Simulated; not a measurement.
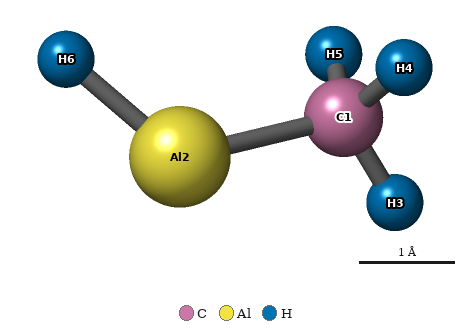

The input geometry (ball-and-stick view, seen at a tilt; atoms are numbered from 1 in the order of the input). Sticks mark near contacts. Bond lengths as drawn: Al–C 1.94 Å, Al–H 1.58 Å and C–H 1.09 to 1.10 Å.

# Run report: CH$_{4}$Al, geometry relaxation

- system: CH$_{4}$Al, multiplicity 2
- method: wB97X-V/def2-SVP, UKS

Figures and captions count atoms from 1; the log counts them from 0 in places.

## The program's output
```
The last accepted step is kept in runs//last_step.txt (removed where the run ends without a failure and the disk answers)
Functional definition: wB97X-V
  name "wB97X-V"
  parameter omega = 0.3/bohr
  parameter cx = 0.167
  parameter cx1 = 0.603
  parameter cx2 = 1.194
  parameter css0 = 0.556
  parameter css1 = -0.257
  parameter cos0 = 1.219
  parameter cos1 = -1.850
  parameter b = 6.0
  parameter c = 0.01
  exchange = spin_sum(e_x_unif_sr(omega)*poly(b97_u_x, 1 - cx, cx1, cx2)) + cx*exact_x_sr(omega) + exact_x_lr(omega)
  correlation = spin_sum(e_c_pw_same_spin*poly(b97_u_same, css0, css1))
      + integral(e_c_pw_opposite_spin*poly(b97_u_opposite, cos0, cos1)) + vv10(b, c)
551 factors; integrals over basis functions are off by at most 3.1e-4 eV
196 factors; integrals over basis functions are off by at most 9.1e-7 eV
mean field evaluation 1: about -7690.3975 eV, gradient 2.3e1 eV
mean field evaluation 2: about -7691.7115 eV, gradient 1.7e1 eV
mean field evaluation 4: about -7693.1885 eV, gradient 3.9e-1 eV
mean field evaluation 8: about -7693.1997 eV, gradient 1.2e-2 eV
mean field evaluation 16: about -7693.1997 eV, gradient 1.1e-4 eV
mean field -7693.19972961 eV, -282.7198754251 hartree, gradient 3.4e-5 eV, S^2 0.751345; 0 other end points of the search recorded, 0 dependent functions left out
the calculation of the forces begins
reference -7693.19972923 eV, -282.7198754111 hartree; 12, 11 occupied and 40, 41 virtual orbitals, 551 factors
relax step   1: F+E_penalty+E_count = -7693.19972961 eV  Δ(F+E_penalty+E_count) = +0.000e0 eV  max|allowed force component| = 5.513e-1 eV/Å  Δτ_max = 0.0000 Å  (28 SCF iters, accepted)
these checks for a lower state are left out or cut short: starts, cluster_reference, orbital_swaps, neighbouring_geometries, increment
551 factors; integrals over basis functions are off by at most 3.2e-4 eV
196 factors; integrals over basis functions are off by at most 9.3e-7 eV
mean field -7693.22665326 eV, -282.7208648511 hartree, gradient 2.0e-5 eV, S^2 0.751568; 0 other end points of the search recorded, 0 dependent functions left out
the calculation of the forces begins
reference -7693.22665283 eV, -282.7208648350 hartree; 12, 11 occupied and 40, 41 virtual orbitals, 551 factors
relax step   2: F+E_penalty+E_count = -7693.22665326 eV  Δ(F+E_penalty+E_count) = -2.692e-2 eV  max|allowed force component| = 1.524e-1 eV/Å  Δτ_max = 0.0608 Å  (29 SCF iters, accepted)
these checks for a lower state are left out or cut short: starts, cluster_reference, orbital_swaps, neighbouring_geometries, increment
551 factors; integrals over basis functions are off by at most 3.3e-4 eV
196 factors; integrals over basis functions are off by at most 9.5e-7 eV
mean field -7693.22996382 eV, -282.7209865118 hartree, gradient 2.9e-5 eV, S^2 0.751623; 0 other end points of the search recorded, 0 dependent functions left out
the calculation of the forces begins
reference -7693.22996337 eV, -282.7209864953 hartree; 12, 11 occupied and 40, 41 virtual orbitals, 551 factors
relax step   3: F+E_penalty+E_count = -7693.22996382 eV  Δ(F+E_penalty+E_count) = -3.311e-3 eV  max|allowed force component| = 4.052e-2 eV/Å  Δτ_max = 0.0249 Å  (30 SCF iters, accepted)
these checks for a lower state are left out or cut short: starts, cluster_reference, orbital_swaps, neighbouring_geometries, increment
551 factors; integrals over basis functions are off by at most 3.3e-4 eV
196 factors; integrals over basis functions are off by at most 9.5e-7 eV
mean field evaluation 32: about -7693.2306 eV, gradient 1.4e-3 eV
mean field -7693.23061713 eV, -282.7210105207 hartree, gradient 7.0e-6 eV, S^2 0.751632; 0 other end points of the search recorded, 0 dependent functions left out
the calculation of the forces begins
reference -7693.23061668 eV, -282.7210105041 hartree; 12, 11 occupied and 40, 41 virtual orbitals, 551 factors
relax step   4: F+E_penalty+E_count = -7693.23061713 eV  Δ(F+E_penalty+E_count) = -6.533e-4 eV  max|allowed force component| = 3.436e-2 eV/Å  Δτ_max = 0.0147 Å  (29 SCF iters, accepted)
these checks for a lower state are left out or cut short: starts, cluster_reference, orbital_swaps, neighbouring_geometries, increment
551 factors; integrals over basis functions are off by at most 3.2e-4 eV
196 factors; integrals over basis functions are off by at most 9.5e-7 eV
mean field -7693.23327624 eV, -282.7211082410 hartree, gradient 4.4e-6 eV, S^2 0.751638; 0 other end points of the search recorded, 0 dependent functions left out
the calculation of the forces begins
reference -7693.23327579 eV, -282.7211082246 hartree; 12, 11 occupied and 40, 41 virtual orbitals, 551 factors
relax step   5: F+E_penalty+E_count = -7693.23327624 eV  Δ(F+E_penalty+E_count) = -2.659e-3 eV  max|allowed force component| = 3.132e-2 eV/Å  Δτ_max = 0.0864 Å  (32 SCF iters, accepted)
these checks for a lower state are left out or cut short: starts, cluster_reference, orbital_swaps, neighbouring_geometries, increment
551 factors; integrals over basis functions are off by at most 3.2e-4 eV
196 factors; integrals over basis functions are off by at most 1.1e-6 eV
mean field -7693.22611486 eV, -282.7208450651 hartree, gradient 1.6e-5 eV, S^2 0.751828; 0 other end points of the search recorded, 0 dependent functions left out
the calculation of the forces begins
reference -7693.22611436 eV, -282.7208450468 hartree; 12, 11 occupied and 40, 41 virtual orbitals, 551 factors
relax step   6: F+E_penalty+E_count = -7693.22611486 eV  Δ(F+E_penalty+E_count) = +7.161e-3 eV  max|allowed force component| = 2.709e-1 eV/Å  Δτ_max = 0.1388 Å  (32 SCF iters, rejected (line search))
these checks for a lower state are left out or cut short: starts, cluster_reference, orbital_swaps, neighbouring_geometries, increment
551 factors; integrals over basis functions are off by at most 3.2e-4 eV
196 factors; integrals over basis functions are off by at most 9.6e-7 eV
mean field -7693.23402813 eV, -282.7211358725 hartree, gradient 1.6e-5 eV, S^2 0.751642; 0 other end points of the search recorded, 0 dependent functions left out
the calculation of the forces begins
reference -7693.23402768 eV, -282.7211358561 hartree; 12, 11 occupied and 40, 41 virtual orbitals, 551 factors
relax step   7: F+E_penalty+E_count = -7693.23402813 eV  Δ(F+E_penalty+E_count) = -7.519e-4 eV  max|allowed force component| = 7.282e-3 eV/Å  Δτ_max = 0.0410 Å  (31 SCF iters, accepted)
these checks for a lower state are left out or cut short: starts, cluster_reference, orbital_swaps, neighbouring_geometries, increment
551 factors; integrals over basis functions are off by at most 3.2e-4 eV
196 factors; integrals over basis functions are off by at most 9.9e-7 eV
mean field -7693.23415963 eV, -282.7211407051 hartree, gradient 1.9e-5 eV, S^2 0.751665; 0 other end points of the search recorded, 0 dependent functions left out
the calculation of the forces begins
reference -7693.23415918 eV, -282.7211406883 hartree; 12, 11 occupied and 40, 41 virtual orbitals, 551 factors
relax step   8: F+E_penalty+E_count = -7693.23415963 eV  Δ(F+E_penalty+E_count) = -1.315e-4 eV  max|allowed force component| = 3.811e-2 eV/Å  Δτ_max = 0.0445 Å  (31 SCF iters, accepted)
these checks for a lower state are left out or cut short: starts, cluster_reference, orbital_swaps, neighbouring_geometries, increment
551 factors; integrals over basis functions are off by at most 3.2e-4 eV
196 factors; integrals over basis functions are off by at most 9.8e-7 eV
mean field evaluation 64: about -7693.2282 eV, gradient 1.8e-1 eV
mean field -7693.23422498 eV, -282.7211431064 hartree, gradient 2.6e-5 eV, S^2 0.751644; 0 other end points of the search recorded, 0 dependent functions left out
the calculation of the forces begins
reference -7693.23422452 eV, -282.7211430898 hartree; 12, 11 occupied and 40, 41 virtual orbitals, 551 factors
relax step   9: F+E_penalty+E_count = -7693.23422498 eV  Δ(F+E_penalty+E_count) = -6.534e-5 eV  max|allowed force component| = 1.872e-2 eV/Å  Δτ_max = 0.0086 Å  (27 SCF iters, accepted)
these checks for a lower state are left out or cut short: starts, cluster_reference, orbital_swaps, neighbouring_geometries, increment
551 factors; integrals over basis functions are off by at most 3.2e-4 eV
196 factors; integrals over basis functions are off by at most 9.8e-7 eV
mean field -7693.23427125 eV, -282.7211448070 hartree, gradient 7.4e-5 eV, S^2 0.751643; 0 other end points of the search recorded, 0 dependent functions left out
the calculation of the forces begins
reference -7693.23427080 eV, -282.7211447903 hartree; 12, 11 occupied and 40, 41 virtual orbitals, 551 factors
relax step  10: F+E_penalty+E_count = -7693.23427125 eV  Δ(F+E_penalty+E_count) = -4.627e-5 eV  max|allowed force component| = 7.708e-4 eV/Å  Δτ_max = 0.0036 Å  (22 SCF iters, accepted)
```

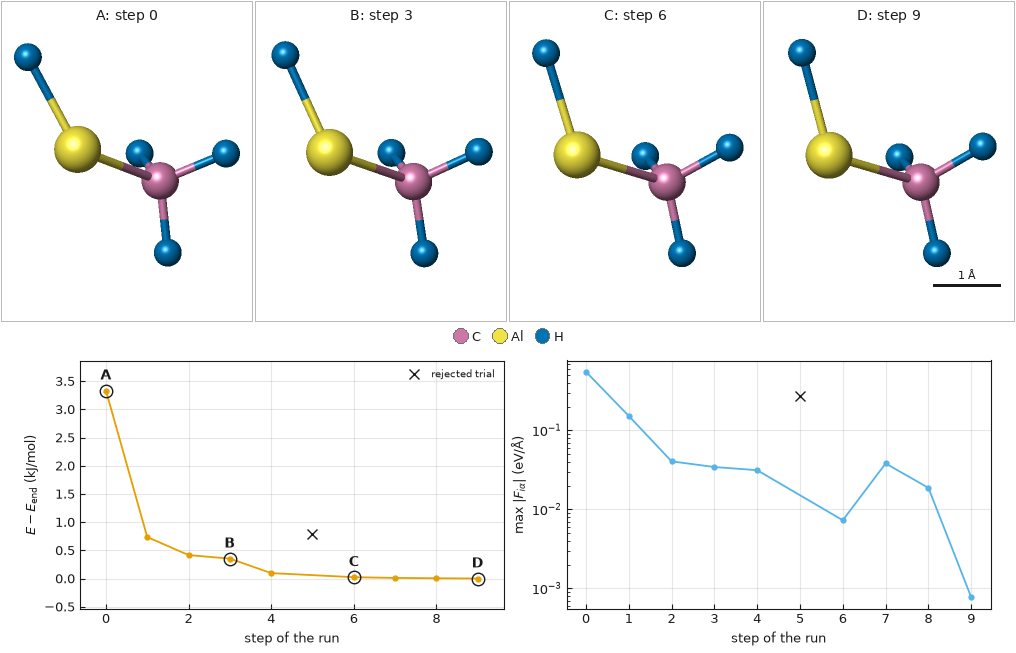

Frames of the relaxation (ball-and-stick view, seen at a tilt) above the curves, on which the letters mark them (the first geometry is step 0 here and step 1 in the log).

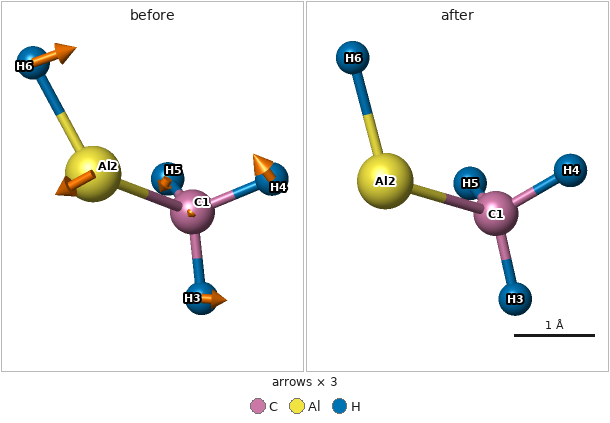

Before (left) and after (right) the relaxation, at one scale (ball-and-stick view, seen at a tilt). The orange arrows give the displacements, magnified 3 times. The energy falls by 3.33 kJ/mol in 9 geometry steps. The largest force component goes from 0.55 to 0.00077 eV/Å. The line search rejected the trial step at point 5 (counted from 0) and went back. The largest moves after the best rigid fit, 0.20 Å, are those of Al2 and H6. Largest moves by element: H 0.20 Å, Al 0.20 Å, C 0.03 Å. Among the contacts that change: C1–Al2 1.942 → 1.972 Å, Al2–H6 1.582 → 1.609 Å, C1–H5 1.094 → 1.106 Å, C1–H4 1.096 → 1.106 Å. Among the angles that change: C1–Al2–H6 124.0° → 117.5°, Al2–C1–H3 112.4° → 114.7°, Al2–C1–H5 111.7° → 109.5°. (Atoms are counted from 1 in the order of the input.)

```
551 factors; integrals over basis functions are off by at most 3.2e-4 eV
196 factors; integrals over basis functions are off by at most 9.8e-7 eV
mean field -7693.23427125 eV, -282.7211448070 hartree, gradient 7.4e-5 eV, S^2 0.751643; 1 other end points of the search recorded, 0 dependent functions left out
the calculation of the forces begins
reference -7693.23427080 eV, -282.7211447903 hartree; 12, 11 occupied and 40, 41 virtual orbitals, 551 factors
Total energy: -7693.23427080 eV, -282.7211447903 hartree
Atom 0 at    -1.505338     1.520616    -0.447185 Å, force    -0.000085    -0.000611     0.000283 eV/Å
Atom 1 at    -1.160600    -0.284622     0.268763 Å, force     0.000209     0.000589    -0.000771 eV/Å
Atom 2 at    -0.763523     1.874352    -1.180595 Å, force    -0.000123    -0.000123     0.000298 eV/Å
Atom 3 at    -1.538559     2.248209     0.385480 Å, force    -0.000060     0.000061    -0.000133 eV/Å
Atom 4 at    -2.501489     1.543951    -0.927729 Å, force     0.000253     0.000085    -0.000049 eV/Å
Atom 5 at    -2.206491    -0.869607     1.341967 Å, force    -0.000194    -0.000000     0.000372 eV/Å
Dipole moment:     0.047645     0.090330    -0.082969 e Å
```

## Trajectory as extended XYZ (Å, eV, eV/Å), 10 frames, from step=1 to step=10
```
6
Properties=species:S:1:pos:R:3:forces:R:3 step=1 energy=-7693.19973
C    -1.5161    1.5368   -0.4274   -0.1192   0.0317  -0.0164
Al   -1.1482   -0.1719    0.4194    0.5513  -0.3218   0.0241
H    -0.7966    1.7742   -1.2149    0.2166   0.0807  -0.2262
H    -1.4670    2.3454    0.3109    0.0393   0.2491   0.2560
H    -2.5216    1.5665   -0.8570   -0.3573   0.0154  -0.1767
H    -2.2265   -1.0181    1.2097   -0.3307  -0.0551   0.1392
6
Properties=species:S:1:pos:R:3:forces:R:3 step=2 energy=-7693.22665
C    -1.5170    1.5273   -0.4262    0.0448   0.0822  -0.0930
Al   -1.0936   -0.1937    0.4112   -0.0068  -0.1524   0.0803
H    -0.8014    1.7890   -1.2197    0.0353   0.0757  -0.0684
H    -1.4715    2.3317    0.3284    0.0094   0.0542   0.0772
H    -2.5331    1.5464   -0.8534   -0.0744  -0.0421  -0.0214
H    -2.2595   -0.9679    1.2004   -0.0084  -0.0176   0.0253
6
Properties=species:S:1:pos:R:3:forces:R:3 step=3 energy=-7693.22996
C    -1.5108    1.5294   -0.4331    0.0405   0.0345  -0.0346
Al   -1.0960   -0.2048    0.4108   -0.0311  -0.0339   0.0102
H    -0.8005    1.8123   -1.2284   -0.0240  -0.0027   0.0222
H    -1.4714    2.3268    0.3338   -0.0133  -0.0122   0.0051
H    -2.5317    1.5385   -0.8559    0.0039  -0.0146   0.0072
H    -2.2656   -0.9693    1.2135    0.0240   0.0289  -0.0101
6
Properties=species:S:1:pos:R:3:forces:R:3 step=4 energy=-7693.23062
C    -1.5079    1.5278   -0.4356    0.0344   0.0141  -0.0034
Al   -1.0958   -0.2116    0.4033   -0.0213   0.0047  -0.0185
H    -0.8003    1.8225   -1.2286   -0.0187  -0.0094   0.0210
H    -1.4752    2.3178    0.3397   -0.0149  -0.0148  -0.0073
H    -2.5298    1.5320   -0.8570    0.0095  -0.0068   0.0043
H    -2.2670   -0.9557    1.2189    0.0111   0.0122   0.0039
6
Properties=species:S:1:pos:R:3:forces:R:3 step=5 energy=-7693.23328
C    -1.5030    1.5215   -0.4418   -0.0120   0.0313  -0.0086
Al   -1.1212   -0.2516    0.3310   -0.0114  -0.0097  -0.0009
H    -0.7841    1.8551   -1.2066    0.0112  -0.0008  -0.0001
H    -1.5096    2.2786    0.3652    0.0090  -0.0037   0.0130
H    -2.5143    1.5323   -0.8886   -0.0042  -0.0167  -0.0093
H    -2.2439   -0.9031    1.2815    0.0074  -0.0005   0.0060
6
Properties=species:S:1:pos:R:3:forces:R:3 step=6 energy=-7693.22612 accepted=F
C    -1.4996    1.5135   -0.4532    0.0162   0.1112   0.0469
Al   -1.1688   -0.3147    0.2170   -0.2709  -0.0038   0.2547
H    -0.7545    1.9041   -1.1680   -0.0580  -0.0340   0.0558
H    -1.5623    2.2151    0.4064    0.0350  -0.1109  -0.1276
H    -2.4919    1.5383   -0.9458    0.0461  -0.0093   0.0056
H    -2.1989   -0.8234    1.3843    0.2316   0.0468  -0.2355
6
Properties=species:S:1:pos:R:3:forces:R:3 step=7 energy=-7693.23403
C    -1.5044    1.5220   -0.4447    0.0073  -0.0024  -0.0034
Al   -1.1406   -0.2685    0.2991   -0.0026   0.0013  -0.0046
H    -0.7735    1.8654   -1.1939   -0.0003  -0.0008   0.0035
H    -1.5235    2.2637    0.3760   -0.0019   0.0005   0.0045
H    -2.5081    1.5370   -0.9086   -0.0042  -0.0004  -0.0032
H    -2.2259   -0.8868    1.3128    0.0017   0.0018   0.0031
6
Properties=species:S:1:pos:R:3:forces:R:3 step=8 energy=-7693.23416
C    -1.5054    1.5204   -0.4474    0.0174  -0.0042  -0.0031
Al   -1.1600   -0.2877    0.2640   -0.0381   0.0085   0.0242
H    -0.7628    1.8766   -1.1796   -0.0125  -0.0022   0.0090
H    -1.5400    2.2457    0.3876   -0.0015  -0.0088  -0.0103
H    -2.5012    1.5432   -0.9292    0.0065   0.0015   0.0040
H    -2.2066   -0.8652    1.3453    0.0281   0.0052  -0.0239
6
Properties=species:S:1:pos:R:3:forces:R:3 step=9 energy=-7693.23423
C    -1.5047    1.5211   -0.4481   -0.0052   0.0037   0.0187
Al   -1.1608   -0.2835    0.2713    0.0069  -0.0008  -0.0054
H    -0.7637    1.8756   -1.1823   -0.0037  -0.0087   0.0055
H    -1.5374    2.2490    0.3849   -0.0005  -0.0067  -0.0118
H    -2.5017    1.5438   -0.9271    0.0017   0.0029  -0.0017
H    -2.2076   -0.8731    1.3420    0.0008   0.0096  -0.0053
6
Properties=species:S:1:pos:R:3:forces:R:3 step=10 energy=-7693.23427
C    -1.5053    1.5206   -0.4472   -0.0001  -0.0006   0.0003
Al   -1.1606   -0.2846    0.2688    0.0002   0.0006  -0.0008
H    -0.7635    1.8744   -1.1806   -0.0001  -0.0001   0.0003
H    -1.5386    2.2482    0.3855   -0.0001   0.0001  -0.0001
H    -2.5015    1.5440   -0.9277    0.0003   0.0001   0.0000
H    -2.2065   -0.8696    1.3420   -0.0002   0.0000   0.0004
```

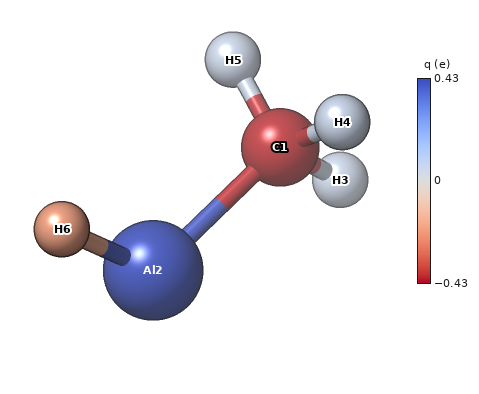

Mulliken charges, as the colour of each atom (ball-and-stick view, seen at a tilt; atoms are numbered from 1 in the order of the input). By element: C −0.40, Al +0.41 and H −0.18 to +0.06 e.

This output came from the following input.

## The input
```yaml
crystal:
  periodic: [false, false, false]
  atoms:
    - {symbol: C, position_ang: [-1.516100, 1.536800, -0.427400]}
    - {symbol: Al, position_ang: [-1.148200, -0.171900, 0.419400]}
    - {symbol: H, position_ang: [-0.796600, 1.774200, -1.214900]}
    - {symbol: H, position_ang: [-1.467000, 2.345400, 0.310900]}
    - {symbol: H, position_ang: [-2.521600, 1.566500, -0.857000]}
    - {symbol: H, position_ang: [-2.226500, -1.018100, 1.209700]}
basis:
  gaussian: {orbitals: def2-SVP}
magnetization: {spin_polarized: true, initial_magnetization: 1}
hamiltonian: {xc: {name: wB97X-V}}
relax: {}
```

Launched with:
```bash
dft run input.yaml --threads 1 --pin off --max-ram 3480MiB --events-out events.jsonl --progress --plain --runs-dir runs
```

## Summary

```json
{"quantity": "outcome", "value": "converged"}
{"quantity": "total energy", "value": "−282.721145 hartree"}
{"quantity": "basis functions", "value": "52"}
{"quantity": "largest force", "value": "0.001 eV/Å"}
{"quantity": "⟨S²⟩", "value": "0.752"}
{"quantity": "SCF solution under orbital rotations", "value": "stable"}
{"quantity": "dipole moment", "value": "0.63 D"}
{"quantity": "hardware", "value": "1 thread of Arm Neoverse V2, 128 GiB of memory available, shared host"}
{"quantity": "wall time", "value": "65 s"}
{"quantity": "peak memory", "value": "0.19 GiB"}
```
